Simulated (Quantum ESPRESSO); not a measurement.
# Fields calculation of Sc$_{3}$GeCl$_{4}$ (part 1 of 2)

- system: Sc$_{3}$GeCl$_{4}$ (P-43m, 8 atoms in the cell)
- method: Kohn-Sham DFT of a periodic cell, WC, GBRV 1.5 PBE, no spin polarisation (Quantum ESPRESSO 7.5)

The structure was made by swapping elements on the sites of another compound; it need not be a known phase.

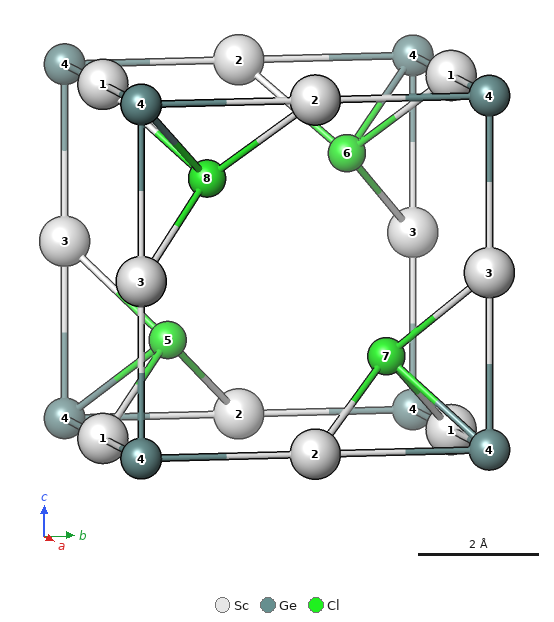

Figure 1. The structure as given in the input (ball-and-stick view of the cell of the calculation, seen slightly off an axis; atoms are numbered from 1 in the order of the input). An atom can appear more than once, as a periodic image. Near neighbours in the periodic cell (some may lie outside the picture): Sc has 4 Cl at 2.56 Å and 2 Ge at 2.98 Å; Ge has 4 Cl at 2.50 Å and 6 Sc at 2.98 Å; Cl has 1 Ge at 2.50 Å and 3 Sc at 2.56 Å.

The input:
```
&CONTROL
  calculation = 'scf'
  prefix = 'pwscf'
  outdir = './tmp'
  pseudo_dir = './pseudo'
  tprnfor = .true.
  tstress = .true.
  disk_io = 'low'
/
&SYSTEM
  ibrav = 0
  A = 5.96051965
  nat = 8
  ntyp = 3
  ecutwfc = 27
  ecutrho = 216
  nbnd = 49
  input_dft = 'wc'
  occupations = 'tetrahedra'
/
&ELECTRONS
  conv_thr = 1.6d-09
  electron_maxstep = 120
  mixing_beta = 0.5
  mixing_ndim = 4
/
ATOMIC_SPECIES
Sc    44.9559 sc_pbe_v1.uspp.F.UPF
Ge    72.6300 ge_pbe_v1.4.uspp.F.UPF
Cl    35.4500 cl_pbe_v1.4.uspp.F.UPF
CELL_PARAMETERS alat
   1.0000000000    0.0000000000    0.0000000000
   0.0000000000    1.0000000000    0.0000000000
   0.0000000000    0.0000000000    1.0000000000
ATOMIC_POSITIONS alat
Sc     0.5000000000    0.0000000000    0.0000000000
Sc     0.0000000000    0.5000000000    0.0000000000
Sc     0.0000000000    0.0000000000    0.5000000000
Ge     0.0000000000    0.0000000000    0.0000000000
Cl     0.2425999900    0.2425999900    0.2425999900
Cl     0.2425999900    0.7574000100    0.7574000100
Cl     0.7574000100    0.7574000100    0.2425999900
Cl     0.7574000100    0.2425999900    0.7574000100
K_POINTS automatic
5 5 5 0 0 0
```

File pp_density.in:
```
&INPUTPP
  prefix = 'pwscf'
  outdir = './tmp'
  filplot = 'density.dat'
  plot_num = 0
/
&PLOT
  nfile = 1
  filepp(1) = 'density.dat'
  iflag = 3
  output_format = 6
  fileout = 'density.cube'
/
```

File pp_potential.in:
```
&INPUTPP
  prefix = 'pwscf'
  outdir = './tmp'
  filplot = 'potential.dat'
  plot_num = 11
/
&PLOT
  nfile = 1
  filepp(1) = 'potential.dat'
  iflag = 3
  output_format = 6
  fileout = 'potential.cube'
/
```

File pp_potential_ks.in:
```
&INPUTPP
  prefix = 'pwscf'
  outdir = './tmp'
  filplot = 'potential_ks.dat'
  plot_num = 1
/
&PLOT
  nfile = 1
  filepp(1) = 'potential_ks.dat'
  iflag = 3
  output_format = 6
  fileout = 'potential_ks.cube'
/
```

Hardware: 1 thread of Intel Xeon (Sapphire Rapids), 16 GiB of memory available, shared host.

Command:
```bash
OMP_NUM_THREADS=1 pw.x -in pw.in > pw.out
OMP_NUM_THREADS=1 pp.x -in pp_density.in > pp_density.out
OMP_NUM_THREADS=1 pp.x -in pp_potential.in > pp_potential.out
OMP_NUM_THREADS=1 pp.x -in pp_potential_ks.in > pp_potential_ks.out
```

Log:
```
This program is part of the open-source Quantum ESPRESSO suite
     for quantum simulation of materials; please cite
         "P. Giannozzi et al., J. Phys.:Condens. Matter 21 395502 (2009);
         "P. Giannozzi et al., J. Phys.:Condens. Matter 29 465901 (2017);
         "P. Giannozzi et al., J. Chem. Phys. 152 154105 (2020);
          URL
     in publications or presentations arising from this work. More details at

     Message from routine iosys:
     BEWARE:  force calculation with tetrahedra (not recommanded)
     Message from routine iosys:
     BEWARE: stress calculation with tetrahedra (not recommanded)

     IMPORTANT: XC functional enforced from input :
     Exchange-correlation= WC
                           (   1   4  11   4   0   0   0)
     Any further DFT definition will be discarded
     Please, verify this is what you really want

     Message from routine setup:
     using ibrav=0 with symmetry is DISCOURAGED, use correct ibrav instead

     G-vector sticks info
     --------------------
     sticks:   dense  smooth     PW     G-vecs:    dense   smooth      PW
     Sum        2185    1093    317                76813    27201    4169

     Using Slab Decomposition

     bravais-lattice index     =            0
     lattice parameter (alat)  =      11.2637  a.u.
     unit-cell volume          =    1429.0551 (a.u.)^3
     number of atoms/cell      =            8
     number of atomic types    =            3
     number of electrons       =        75.00
     number of Kohn-Sham states=           49
     kinetic-energy cutoff     =      27.0000  Ry
     charge density cutoff     =     216.0000  Ry
     scf convergence threshold =      1.6E-09
     mixing beta               =       0.5000
     number of iterations used =            4  plain     mixing
     Exchange-correlation= WC
                           (   1   4  11   4   0   0   0)

     celldm(1)=  11.263750  celldm(2)=   0.000000  celldm(3)=   0.000000
     celldm(4)=   0.000000  celldm(5)=   0.000000  celldm(6)=   0.000000

     crystal axes: (cart. coord. in units of alat)
               a(1) = (   1.000000   0.000000   0.000000 )
               a(2) = (   0.000000   1.000000   0.000000 )
               a(3) = (   0.000000   0.000000   1.000000 )

     reciprocal axes: (cart. coord. in units 2 pi/alat)
               b(1) = (  1.000000  0.000000  0.000000 )
               b(2) = (  0.000000  1.000000  0.000000 )
               b(3) = (  0.000000  0.000000  1.000000 )

     PseudoPot. # 1 for Sc read from file:
     sc_pbe_v1.uspp.F.UPF
     Pseudo is Ultrasoft + core correction, Zval = 11.0
     Generated by new atomic code, or converted to UPF format
     Using radial grid of  849 points,  6 beta functions with:
                l(1) =   0
                l(2) =   0
                l(3) =   1
                l(4) =   1
                l(5) =   2
                l(6) =   2
     Q(r) pseudized with  6 coefficients,  rinner =    1.200   1.200   1.200
                                                       1.200   1.200

     PseudoPot. # 2 for Ge read from file:
     ge_pbe_v1.4.uspp.F.UPF
     Pseudo is Ultrasoft + core correction, Zval = 14.0
     Generated by new atomic code, or converted to UPF format
     Using radial grid of  873 points,  6 beta functions with:
                l(1) =   0
                l(2) =   0
                l(3) =   1
                l(4) =   1
                l(5) =   2
                l(6) =   2
     Q(r) pseudized with  8 coefficients,  rinner =    1.400   1.400   1.400
                                                       1.400   1.400

     PseudoPot. # 3 for Cl read from file:
     cl_pbe_v1.4.uspp.F.UPF
     Pseudo is Ultrasoft + core correction, Zval =  7.0
     Generated by new atomic code, or converted to UPF format
     Using radial grid of  909 points,  6 beta functions with:
                l(1) =   0
                l(2) =   0
                l(3) =   1
                l(4) =   1
                l(5) =   2
                l(6) =   2
     Q(r) pseudized with  8 coefficients,  rinner =    1.300   1.300   1.300
                                                       1.300   1.300

     atomic species   valence    mass     pseudopotential
     Sc               11.00    44.95590     Sc( 1.00)
     Ge               14.00    72.63000     Ge( 1.00)
     Cl                7.00    35.45000     Cl( 1.00)

     24 Sym. Ops. (no inversion) found

   Cartesian axes

     site n.     atom                  positions (alat units)
         1        Sc     tau(   1) = (   0.5000000   0.0000000   0.0000000  )
         2        Sc     tau(   2) = (   0.0000000   0.5000000   0.0000000  )
         3        Sc     tau(   3) = (   0.0000000   0.0000000   0.5000000  )
         4        Ge     tau(   4) = (   0.0000000   0.0000000   0.0000000  )
         5        Cl     tau(   5) = (   0.2426000   0.2426000   0.2426000  )
         6        Cl     tau(   6) = (   0.2426000   0.7574000   0.7574000  )
         7        Cl     tau(   7) = (   0.7574000   0.7574000   0.2426000  )
         8        Cl     tau(   8) = (   0.7574000   0.2426000   0.7574000  )

     number of k points=    10 (tetrahedron method)
                       cart. coord. in units 2pi/alat
        k(    1) = (   0.0000000   0.0000000   0.0000000), wk =   0.0160000
        k(    2) = (   0.0000000   0.0000000   0.2000000), wk =   0.0960000
        k(    3) = (   0.0000000   0.0000000   0.4000000), wk =   0.0960000
        k(    4) = (   0.0000000   0.2000000   0.2000000), wk =   0.1920000
        k(    5) = (   0.0000000   0.2000000   0.4000000), wk =   0.3840000
        k(    6) = (   0.0000000   0.4000000   0.4000000), wk =   0.1920000
        k(    7) = (   0.2000000   0.2000000   0.2000000), wk =   0.1280000
        k(    8) = (   0.2000000   0.2000000   0.4000000), wk =   0.3840000
        k(    9) = (   0.2000000   0.4000000   0.4000000), wk =   0.3840000
        k(   10) = (   0.4000000   0.4000000   0.4000000), wk =   0.1280000

     Dense  grid:    76813 G-vectors     FFT dimensions: (  54,  54,  54)

     Smooth grid:    27201 G-vectors     FFT dimensions: (  40,  40,  40)

     Check: negative core charge=   -0.000003

     Initial potential from superposition of free atoms

     starting charge      74.9919, renormalised to      75.0000

     negative rho (up, down):  5.992E-02 0.000E+00
     Starting wfcs are   64 randomized atomic wfcs

     Self-consistent Calculation

     iteration #  1     ecut=    27.00 Ry     beta= 0.50
     Davidson diagonalization with overlap
     ethr =  1.00E-02,  avg # of iterations =  2.0

     Threshold (ethr) on eigenvalues was too large:
     Diagonalizing with lowered threshold

     Davidson diagonalization with overlap
     ethr =  4.16E-04,  avg # of iterations =  4.0

     negative rho (up, down):  6.175E-02 0.000E+00

     total energy              =    -629.24252623 Ry
     estimated scf accuracy    <       0.34788090 Ry

     iteration #  2     ecut=    27.00 Ry     beta= 0.50
     Davidson diagonalization with overlap
     ethr =  4.64E-04,  avg # of iterations =  5.2

     negative rho (up, down):  6.159E-02 0.000E+00

     total energy              =    -629.30524650 Ry
     estimated scf accuracy    <       0.26393694 Ry

     iteration #  3     ecut=    27.00 Ry     beta= 0.50
     Davidson diagonalization with overlap
     ethr =  3.52E-04,  avg # of iterations =  4.9

     negative rho (up, down):  6.185E-02 0.000E+00

     total energy              =    -629.35514166 Ry
     estimated scf accuracy    <       0.01712564 Ry

     iteration #  4     ecut=    27.00 Ry     beta= 0.50
     Davidson diagonalization with overlap
     ethr =  2.28E-05,  avg # of iterations =  4.9

     negative rho (up, down):  6.215E-02 0.000E+00

     total energy              =    -629.35955768 Ry
     estimated scf accuracy    <       0.00207980 Ry

     iteration #  5     ecut=    27.00 Ry     beta= 0.50
     Davidson diagonalization with overlap
     ethr =  2.77E-06,  avg # of iterations =  8.1

     negative rho (up, down):  6.242E-02 0.000E+00

     total energy              =    -629.35982220 Ry
     estimated scf accuracy    <       0.00017605 Ry

     iteration #  6     ecut=    27.00 Ry     beta= 0.50
     Davidson diagonalization with overlap
     ethr =  2.35E-07,  avg # of iterations =  3.2

     negative rho (up, down):  6.255E-02 0.000E+00

     total energy              =    -629.35986832 Ry
     estimated scf accuracy    <       0.00000997 Ry

     iteration #  7     ecut=    27.00 Ry     beta= 0.50
     Davidson diagonalization with overlap
     ethr =  1.33E-08,  avg # of iterations =  4.8

     negative rho (up, down):  6.265E-02 0.000E+00

     total energy              =    -629.35987699 Ry
     estimated scf accuracy    <       0.00000115 Ry

     iteration #  8     ecut=    27.00 Ry     beta= 0.50
     Davidson diagonalization with overlap
     ethr =  1.53E-09,  avg # of iterations =  4.3

     negative rho (up, down):  6.266E-02 0.000E+00

     total energy              =    -629.35987853 Ry
     estimated scf accuracy    <       0.00000010 Ry

     iteration #  9     ecut=    27.00 Ry     beta= 0.50
     Davidson diagonalization with overlap
     ethr =  1.35E-10,  avg # of iterations =  5.0

     negative rho (up, down):  6.267E-02 0.000E+00

     total energy              =    -629.35987933 Ry
     estimated scf accuracy    <       0.00000007 Ry

     iteration # 10     ecut=    27.00 Ry     beta= 0.50
     Davidson diagonalization with overlap
     ethr =  9.66E-11,  avg # of iterations =  4.2

     negative rho (up, down):  6.267E-02 0.000E+00

     total energy              =    -629.35987935 Ry
     estimated scf accuracy    <          2.9E-09 Ry

     iteration # 11     ecut=    27.00 Ry     beta= 0.50
     Davidson diagonalization with overlap
     ethr =  3.81E-12,  avg # of iterations =  4.9

     negative rho (up, down):  6.267E-02 0.000E+00

     End of self-consistent calculation

          k = 0.0000 0.0000 0.0000 (  3407 PWs)   bands (ev):

   -43.5725 -43.5697 -43.5697 -22.3213 -22.3213 -22.3213 -22.3029 -22.3029
   -22.3029 -22.2229 -22.2229 -22.2229 -17.8662 -17.8662 -17.8613 -17.8613
   -17.8613 -11.2746 -10.8287 -10.8287 -10.8287  -3.0653  -0.2136  -0.2136
     0.3260   0.3260   0.3260   0.6535   0.6535   0.6535   0.7024   0.7024
     0.7024   3.6881   5.7397   5.7397   5.7397   6.7523   7.2653   7.2653
     7.4754   7.4754   8.2162   8.2528   8.2528   8.2528   9.0287   9.0287
     9.0287

          k = 0.0000 0.0000 0.2000 (  3391 PWs)   bands (ev):

   -43.5722 -43.5700 -43.5697 -22.3206 -22.3206 -22.3196 -22.3029 -22.3029
   -22.3029 -22.2257 -22.2236 -22.2236 -17.8617 -17.8604 -17.8597 -17.8590
   -17.8590 -11.2425 -10.8592 -10.8289 -10.8289  -3.0241  -0.1952  -0.1425
     0.2467   0.3115   0.3115   0.5623   0.5697   0.6490   0.6490   0.7004
     0.7004   3.8634   5.7728   5.8643   5.8643   6.9398   7.2615   7.2771
     7.4446   7.4793   8.0543   8.2731   8.2731   8.4885   8.9252   8.9931
     8.9931
```

The Quantum ESPRESSO run behind this (8 atoms in its input) needed 61 s of wall time on one thread of Intel Xeon Platinum 8488C (Sapphire Rapids). The machine was shared with other jobs.
